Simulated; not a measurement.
# GeF2 (model cell, started as rutile): following an unstable mode, part 2 of 3

Aim: this structure of GeF2 (model cell, started as rutile) is to be tested for unstable modes, and one is followed downhill.

DFT PBE, scalar-relativistic, plane waves, PAW.

So far, highest frequency on the path or at a solved wavevector (cm⁻¹): step 2 (the dispersion) 390. Also lowest frequency on the path (cm⁻¹): step 2 -216.

The structure was built from a prototype and need not be the compound's stable phase.

**4. The mode frozen in, largest atomic shift 0.32 Å**

The atoms are moved along the unstable eigenvector, the largest shift by 0.32 Å, with the cell fixed.

The input, input.yaml:

```yaml
crystal:
  lattice:
    - [-5.2390464767, 0.0, 0.0]
    - [0.0, -5.2390464767, -3.5488479333]
    - [0.0, -5.2390464767, 3.5488479333]
  atoms:
    - { symbol: Ge, position: [-0.0130496001, 0.5063872197, 0.4864444199] }
    - { symbol: Ge, position: [0.0130496001, -0.0063872197, 0.0135555801] }
    - { symbol: Ge, position: [0.4869503999, 0.9936127803, 0.5135555801] }
    - { symbol: Ge, position: [0.5130496001, 0.5063872197, -0.0135555801] }
    - { symbol: F, position: [0.734257421, 0.3884006657, 0.3488620221] }
    - { symbol: F, position: [0.65968812, 0.8085721048, 0.8481107484] }
    - { symbol: F, position: [0.265742579, 0.1115993343, 0.1511379779] }
    - { symbol: F, position: [0.34031188, 0.6914278952, 0.6518892516] }
    - { symbol: F, position: [0.234257421, 0.1115993343, 0.6511379779] }
    - { symbol: F, position: [0.15968812, 0.6914278952, 0.1518892516] }
    - { symbol: F, position: [0.84031188, 0.8085721048, 0.3481107484] }
    - { symbol: F, position: [0.765742579, 0.3884006657, 0.8488620221] }
kpoints:
  mp_grid: { grid: [4, 4, 4] }
hamiltonian:
  xc: pbe
scf:
  occupations: { method: gaussian, width: 0.02 }
output:
  forces: true
  stress: true
  eigenvalues: true
```

On the command line:

```console
$ dft run input.yaml --threads 8 --pin off --max-ram 14336MiB --backend cpu --events-out ev --progress --plain --runs-dir out
```

Numbers of over 12 decimals in the logs are rounded to 6 here.

The program printed:

```text
[...]
Crystal: 12 atoms, lattice volume = 194.815 Å³
Basis set: ecut = 420 eV, 3815 PW (Γ), exchange–correlation on 72×90×90 points (8 copies of the dense FFT grid, shifted against one another)
Bands: 68, of which v1, the nominal top of the filled ones, is band 56 counted from 1 (55 counted from 0)
Symmetry: 4 space group operations
[...]
k-points: 30 of 64
[...]
k-point 0: bands = [... 52 lower, 0.4268, 2.9887, 3.3328, 3.3852, 6.9965, 7.0066, 7.7209, 7.8231, ... 5 higher]
  k-point 1: bands = [... 52 lower, 0.7500, 2.9167, 3.0320, 3.2722, 7.3368, 7.3536, 8.1178, 8.1180, ... 5 higher]
  k-point 2: bands = [... 52 lower, 1.8948, 1.8948, 3.1372, 3.1372, 7.9018, 7.9018, 8.3050, 8.3050, ... 5 higher]
  k-point 29: bands = [... 52 lower, 2.0585, 2.0585, 3.2469, 3.2469, 7.0931, 7.0931, 7.8447, 7.8447, ... 5 higher]
[key lines of the parts left out:]
SCF converged after 7 iterations
Free energy (F): -23648.580849 eV
Fermi energy:    5.285076 eV
P = ⅓ Tr σ = 5.9920 GPa (59.920 kbar)
```

The job ended after 2.7 s (8 threads of Arm Neoverse V2, shared host; peak memory 0.98 GiB; 20 s of CPU time).

Numbers from this step:

```
pressure                         : 5.992 GPa
gap on the k-mesh                : 3.423 eV
energy from the undistorted cell : -48.44 meV/atom
```

The energy, extrapolated to zero smearing, is -48.44 meV/atom against the undistorted cell.

The run ends at a pressure of 5.99 GPa, with forces up to 0.75 eV/Å.

**5. Energy along the mode, all amplitudes (two of the runs are shown above)**

An imaginary frequency means negative curvature, so the energy should fall and then rise again as anharmonic terms take over.

Numbers from this step:

```
depth at the lowest point sampled  : 48.44 meV/atom
largest atomic shift at that point : 0.32 Å
```

The energy from the parent by largest atomic shift:

```tsv
largest atomic shift (Å)	energy from the parent (meV/atom)
0.000	0
0.040	-2.08
0.080	-8.07
0.140	-22.6
0.220	-44.3
0.320	-48.4
0.450	76.6
```

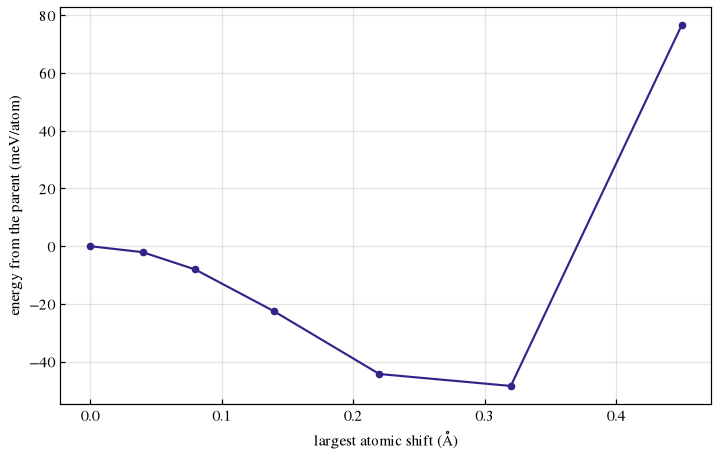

Energy from the parent against largest atomic shift.

Displacement at unit largest shift by atom:

```tsv
atom	x (Å)	y (Å)	z (Å)	size
Ge1	0.214	0.117	-0.221	0.329
Ge2	-0.214	-0.117	0.221	0.329
Ge3	0.214	-0.117	0.221	0.329
Ge4	-0.214	0.117	-0.221	0.329
F5	-0.610	-0.660	-0.438	1.000
F6	0.610	0.660	0.438	1.000
F7	0.610	0.660	0.438	1.000
F8	-0.610	-0.660	-0.438	1.000
F9	-0.610	0.660	0.438	1.000
F10	0.610	-0.660	-0.438	1.000
F11	-0.610	0.660	0.438	1.000
F12	0.610	-0.660	-0.438	1.000
```

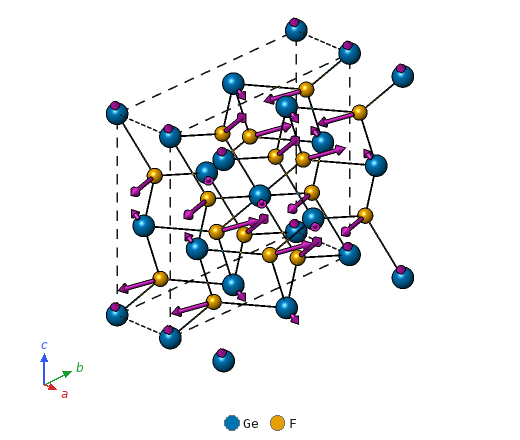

Displacement at unit largest shift as arrows, the longest 1.000 Å. Bonds to atoms that aren't drawn are left out. 2×1×1 cells are drawn. Some periodic images of atoms are drawn too.

The lowest of the steps tried is at 0.32 Å, 48.4 meV/atom below the parent; the bottom of the well need not coincide with a step.

**6. Relaxation from the frozen mode**

Starting from the lowest point found, all atoms and the cell are let go, so that strain and other modes of the same symmetry can join in.

Changes to input.yaml since step 4:

```diff
@@ -23,3 +23,3 @@
 scf:
-  occupations: { method: gaussian, width: 0.02 }
+  occupations: { method: fixed }
 output:
@@ -28 +28,10 @@
   eigenvalues: true
+  write_density: true
+  write_potential: true
+  elf: true
+  volumetric_format: npy
+relax:
+  adjacent_minimum: "off"
+  f_tol: 0.002
+  max_steps: 120
+  cell: { stress_tol: 0.03 }
```

The program printed:

```text
[...]
Crystal: 12 atoms, lattice volume = 194.815 Å³
Basis set: ecut = 420 eV, 3815 PW (Γ), exchange–correlation on 72×90×90 points (8 copies of the dense FFT grid, shifted against one another)
Bands: 68, of which v1, the nominal top of the filled ones, is band 56 counted from 1 (55 counted from 0)
Symmetry: 4 space group operations
[...]
k-points: 30 of 64
[...]
SCF iter   1: F=—  HF=-23648.579431 eV  |F-HF|=—  |Δ(HF+E_count)|=         —  Δρ=2.68e-3  dr2=1.25e-2  ethr=1.77e-3  ⟨swp⟩=4.2  Hψ=6345  notcnv=0  defer=290
[...]
SCF iter   7: F=-23648.580849 eV  HF=-23648.580849 eV  |F-HF|=9.72e-8  |Δ(HF+E_count)|=   7.26e-7  Δρ=7.30e-6  dr2=8.85e-8  ethr=8.93e-11  ⟨swp⟩=12.3  Hψ=14858  notcnv=0
SCF 1 converged in 7 iterations: F = -23648.580849 eV  dr2 = 8.85e-8
[...]
relax step   1: F+E_penalty+E_count = -23648.58084871 eV  Δ(F+E_penalty+E_count) = +0.000e0 eV  max|allowed force component| = 5.379e-1 eV/Å  Δτ_max = 0.0000 Å  P = +5.992 GPa  Ω = 194.815 Å³  (7 SCF iters, dr2 threshold 1.00e-7 eV, accepted)
[... from here on, the SCF cycles and remarks between the steps are left out ...]
relax step   2: F+E_penalty+E_count = -23649.09222827 eV  Δ(F+E_penalty+E_count) = -5.114e-1 eV  max|allowed force component| = 1.628e-1 eV/Å  Δτ_max = 0.1191 Å  P = +0.049 GPa  Ω = 214.680 Å³  energy of the carried Pulay correction = -5.900e-2 eV  (8 SCF iters, dr2 threshold 1.20e-6 eV, accepted)
relax step   3: F+E_penalty+E_count = -23649.13450841 eV  Δ(F+E_penalty+E_count) = -4.228e-2 eV  max|allowed force component| = 1.990e-1 eV/Å  Δτ_max = 0.0559 Å  P = -0.959 GPa  Ω = 218.076 Å³  energy of the carried Pulay correction = -6.852e-2 eV  (7 SCF iters, dr2 threshold 1.20e-6 eV, accepted)
relax step   4: F+E_penalty+E_count = -23649.18218681 eV  Δ(F+E_penalty+E_count) = -4.768e-2 eV  max|allowed force component| = 2.142e-1 eV/Å  Δτ_max = 0.0997 Å  P = -1.281 GPa  Ω = 219.241 Å³  energy of the carried Pulay correction = -7.175e-2 eV  (7 SCF iters, dr2 threshold 1.20e-6 eV, accepted)
relax step   5: F+E_penalty+E_count = -23649.23988127 eV  Δ(F+E_penalty+E_count) = -5.769e-2 eV  max|allowed force component| = 1.619e-1 eV/Å  Δτ_max = 0.1668 Å  P = -0.903 GPa  Ω = 218.673 Å³  energy of the carried Pulay correction = -7.018e-2 eV  (7 SCF iters, dr2 threshold 1.20e-6 eV, accepted)
relax step   6: F+E_penalty+E_count = -23649.30947984 eV  Δ(F+E_penalty+E_count) = -6.960e-2 eV  max|allowed force component| = 1.035e-1 eV/Å  Δτ_max = 0.1861 Å  P = +0.055 GPa  Ω = 213.601 Å³  energy of the carried Pulay correction = -5.594e-2 eV  (7 SCF iters, dr2 threshold 1.20e-6 eV, accepted)
relax step   7: F+E_penalty+E_count = -23649.32875028 eV  Δ(F+E_penalty+E_count) = -1.927e-2 eV  max|allowed force component| = 2.579e-1 eV/Å  Δτ_max = 0.1549 Å  P = -0.239 GPa  Ω = 211.000 Å³  energy of the carried Pulay correction = -4.850e-2 eV  (8 SCF iters, dr2 threshold 6.70e-7 eV, accepted)
relax step   8: F+E_penalty+E_count = -23649.35432299 eV  Δ(F+E_penalty+E_count) = -2.557e-2 eV  max|allowed force component| = 8.000e-2 eV/Å  Δτ_max = 0.0435 Å  P = +0.213 GPa  Ω = 208.901 Å³  energy of the carried Pulay correction = -4.243e-2 eV  (7 SCF iters, dr2 threshold 1.20e-6 eV, accepted)
relax step   9: F+E_penalty+E_count = -23649.36206552 eV  Δ(F+E_penalty+E_count) = -7.743e-3 eV  max|allowed force component| = 1.764e-2 eV/Å  Δτ_max = 0.0365 Å  P = +0.118 GPa  Ω = 208.883 Å³  energy of the carried Pulay correction = -4.238e-2 eV  (7 SCF iters, dr2 threshold 4.00e-7 eV, accepted)
relax step  10: F+E_penalty+E_count = -23649.36291129 eV  Δ(F+E_penalty+E_count) = -8.458e-4 eV  max|allowed force component| = 1.136e-2 eV/Å  Δτ_max = 0.0129 Å  P = -0.045 GPa  Ω = 209.068 Å³  energy of the carried Pulay correction = -4.292e-2 eV  (7 SCF iters, dr2 threshold 7.28e-8 eV, accepted)
relax step  11: F+E_penalty+E_count = -23649.36413799 eV  Δ(F+E_penalty+E_count) = -1.227e-3 eV  max|allowed force component| = 8.490e-3 eV/Å  Δτ_max = 0.0109 Å  P = -0.005 GPa  Ω = 208.797 Å³  energy of the carried Pulay correction = -4.213e-2 eV  (8 SCF iters, dr2 threshold 8.84e-9 eV, accepted)
relax step  12: F+E_penalty+E_count = -23649.36426829 eV  Δ(F+E_penalty+E_count) = -1.303e-4 eV  max|allowed force component| = 6.425e-3 eV/Å  Δτ_max = 0.0092 Å  P = -0.028 GPa  Ω = 208.838 Å³  energy of the carried Pulay correction = -4.225e-2 eV  (7 SCF iters, dr2 threshold 6.53e-9 eV, accepted)
relax step  13: F+E_penalty+E_count = -23649.36418341 eV  Δ(F+E_penalty+E_count) = +8.488e-5 eV  max|allowed force component| = 4.571e-3 eV/Å  Δτ_max = 0.0096 Å  P = -0.011 GPa  Ω = 208.934 Å³  energy of the carried Pulay correction = -4.253e-2 eV  (7 SCF iters, dr2 threshold 1.36e-8 eV, accepted)
relax step  14: F+E_penalty+E_count = -23649.36479468 eV  Δ(F+E_penalty+E_count) = -6.113e-4 eV  max|allowed force component| = 1.499e-2 eV/Å  Δτ_max = 0.0076 Å  P = -0.017 GPa  Ω = 208.720 Å³  energy of the carried Pulay correction = -4.191e-2 eV  (8 SCF iters, dr2 threshold 1.31e-9 eV, rejected (line search))
[...]
relax step  58: F+E_penalty+E_count = -23649.71165071 eV  Δ(F+E_penalty+E_count) = +1.918e-3 eV  max|allowed force component| = 2.743e-3 eV/Å  Δτ_max = 0.0073 Å  P = +0.001 GPa  Ω = 244.856 Å³  energy of the carried Pulay correction = -5.081e-3 eV  (7 SCF iters, dr2 threshold 6.13e-9 eV, accepted)
relax step  59: F+E_penalty+E_count = -23649.71093621 eV  Δ(F+E_penalty+E_count) = +7.145e-4 eV  max|allowed force component| = 1.040e-3 eV/Å  Δτ_max = 0.0025 Å  P = +0.001 GPa  Ω = 245.128 Å³  energy of the carried Pulay correction = -5.822e-3 eV  (8 SCF iters, dr2 threshold 4.70e-10 eV, accepted)
relax step  60: F+E_penalty+E_count = -23649.71761474 eV  Δ(F+E_penalty+E_count) = -6.679e-3 eV  max|allowed force component| = 1.106e-3 eV/Å  Δτ_max = 0.0000 Å  P = +0.019 GPa  Ω = 245.128 Å³  stress off target by 7.04e-2 GPa  SCF on the basis re-selected at this cell (its energy is not comparable with the rows above)  (8 SCF iters)
relax step  61: F+E_penalty+E_count = -23649.71472730 eV  Δ(F+E_penalty+E_count) = +2.887e-3 eV  max|allowed force component| = 2.650e-3 eV/Å  Δτ_max = 0.0129 Å  P = -0.004 GPa  Ω = 246.482 Å³  energy of the carried Pulay correction = -3.479e-3 eV  (7 SCF iters, dr2 threshold 1.24e-8 eV, accepted)
relax step  62: F+E_penalty+E_count = -23649.71445519 eV  Δ(F+E_penalty+E_count) = +2.721e-4 eV  max|allowed force component| = 1.532e-3 eV/Å  Δτ_max = 0.0021 Å  P = +0.004 GPa  Ω = 246.593 Å³  energy of the carried Pulay correction = -3.775e-3 eV  (7 SCF iters, dr2 threshold 4.39e-10 eV, accepted)
relax step  63: F+E_penalty+E_count = -23649.71430545 eV  Δ(F+E_penalty+E_count) = +1.497e-4 eV  max|allowed force component| = 5.588e-3 eV/Å  Δτ_max = 0.0022 Å  P = -0.025 GPa  Ω = 246.646 Å³  energy of the carried Pulay correction = -3.923e-3 eV  (9 SCF iters, rejected (line search))
relax step  64: F+E_penalty+E_count = -23649.71447385 eV  Δ(F+E_penalty+E_count) = -1.866e-5 eV  max|allowed force component| = 1.201e-3 eV/Å  Δτ_max = 0.0011 Å  P = -0.004 GPa  Ω = 246.587 Å³  energy of the carried Pulay correction = -3.765e-3 eV  (9 SCF iters, accepted)
relax step  65: F+E_penalty+E_count = -23649.71870074 eV  Δ(F+E_penalty+E_count) = -4.227e-3 eV  max|allowed force component| = 1.144e-3 eV/Å  Δτ_max = 0.0000 Å  P = +0.006 GPa  Ω = 246.587 Å³  stress off target by 3.75e-2 GPa  SCF on the basis re-selected at this cell (its energy is not comparable with the rows above)  (8 SCF iters)
relax step  66: F+E_penalty+E_count = -23649.71785458 eV  Δ(F+E_penalty+E_count) = +8.462e-4 eV  max|allowed force component| = 1.233e-3 eV/Å  Δτ_max = 0.0065 Å  P = +0.003 GPa  Ω = 247.004 Å³  energy of the carried Pulay correction = -1.050e-3 eV  (7 SCF iters, dr2 threshold 3.52e-9 eV, accepted)
relax step  67: F+E_penalty+E_count = -23649.71735745 eV  Δ(F+E_penalty+E_count) = +4.971e-4 eV  max|allowed force component| = 1.659e-3 eV/Å  Δτ_max = 0.0037 Å  P = -0.001 GPa  Ω = 247.208 Å³  energy of the carried Pulay correction = -1.570e-3 eV  (9 SCF iters, accepted)
relax step  68: F+E_penalty+E_count = -23649.71871625 eV  Δ(F+E_penalty+E_count) = -1.359e-3 eV  max|allowed force component| = 1.676e-3 eV/Å  Δτ_max = 0.0000 Å  P = +0.003 GPa  Ω = 247.208 Å³  stress off target by 2.38e-2 GPa  SCF on the basis re-selected at this cell (its energy is not comparable with the rows above)  (7 SCF iters)
[...]
SCF converged after 7 iterations
Free energy (F): -23649.718716 eV
[...]
Internal energy: -23649.718716 eV  (E = F + TS)
E sigma→0 (E₀):  -23649.718716 eV
Fermi energy:    0.939212 eV
[...]
--- Forces (eV/Å), atoms counted from 1 ---
  atom   1  Ge     0.00069062     0.00167600     0.00164957
  atom   2  Ge    -0.00069062    -0.00167600    -0.00164957
  atom   3  Ge     0.00069062    -0.00167600    -0.00164957
  atom   4  Ge    -0.00069062     0.00167600     0.00164957
  atom   5  F     -0.00058474    -0.00089102    -0.00021881
  atom   6  F      0.00000357    -0.00055567    -0.00058892
  atom   7  F      0.00058474     0.00089102     0.00021881
  atom   8  F     -0.00000357     0.00055567     0.00058892
  atom   9  F     -0.00058474     0.00089102     0.00021881
  atom  10  F      0.00000357     0.00055567     0.00058892
  atom  11  F     -0.00000357    -0.00055567    -0.00058892
  atom  12  F      0.00058474    -0.00089102    -0.00021881
  max |Σ_I F_I| component: 8.67e-19 eV/Å
--- Stress (GPa, compression-positive) ---
        0.017322       0.000000      -0.000000
        0.000000      -0.022370       0.007262
       -0.000000       0.007262       0.014443
  P = ⅓ Tr σ = 0.0031 GPa (0.031 kbar)
--- Band table (eV; the first three rows and the last of 30) ---
  k-point 0: bands = [... 52 lower, -1.4962, -0.3809, 0.6423, 0.9176, 5.2578, 5.3338, 5.5879, 5.6354, ... 8 higher]
  k-point 1: bands = [... 52 lower, -1.1906, -0.1599, 0.3290, 0.7319, 5.5049, 5.6643, 5.7878, 5.7960, ... 8 higher]
  k-point 2: bands = [... 52 lower, -0.4128, -0.4128, 0.2949, 0.2949, 5.8019, 5.8019, 6.2265, 6.2265, ... 8 higher]
  k-point 29: bands = [... 52 lower, -0.1751, -0.1751, 0.1636, 0.1636, 5.1648, 5.1648, 5.3618, 5.3618, ... 8 higher]
--- Relaxed structure (60 steps of the walk, 54 accepted, 8 SCFs on fresh bases) ---
  F+E_penalty+E_count = -23649.71871625 eV   max|allowed force component| = 1.676e-3 eV/Å   (the final SCF, on the basis selected at the relaxed cell)
  cell:  # Å, volume = 247.2079 Å³
    - [-6.377383, 0, 0]
    - [0, -5.119214, -4.680504]
    - [0, -4.370896, 3.575787]
  atoms:
    - { symbol: Ge, position: [-0.037176, 0.532005, 0.457117] }
    - { symbol: Ge, position: [0.037176, -0.032005, 0.042883] }
    - { symbol: Ge, position: [0.462824, 0.967995, 0.542883] }
    - { symbol: Ge, position: [0.537176, 0.532005, -0.042883] }
    - { symbol: F, position: [0.739814, 0.459780, 0.243715] }
    - { symbol: F, position: [0.628102, 0.786888, 0.931180] }
    - { symbol: F, position: [0.260186, 0.040220, 0.256285] }
    - { symbol: F, position: [0.371898, 0.713112, 0.568820] }
    - { symbol: F, position: [0.239814, 0.040220, 0.756285] }
    - { symbol: F, position: [0.128102, 0.713112, 0.068820] }
    - { symbol: F, position: [0.871898, 0.786888, 0.431180] }
    - { symbol: F, position: [0.760186, 0.459780, 0.743715] }
```

Wall time 4.9 min (8 threads); peak memory 1.2 GiB; 38 min of CPU time.

[end of part 2 of 3]

[Logs are printed without paths, hosts, clocks, repeated set-up lines and the standing remarks that a program may print on its own settings, such as how far it seeks lower states.]

[Hosts, paths, dates, database ids (printed as entryN), source tags and the programs' standing remarks are cut or masked in the printed files.]
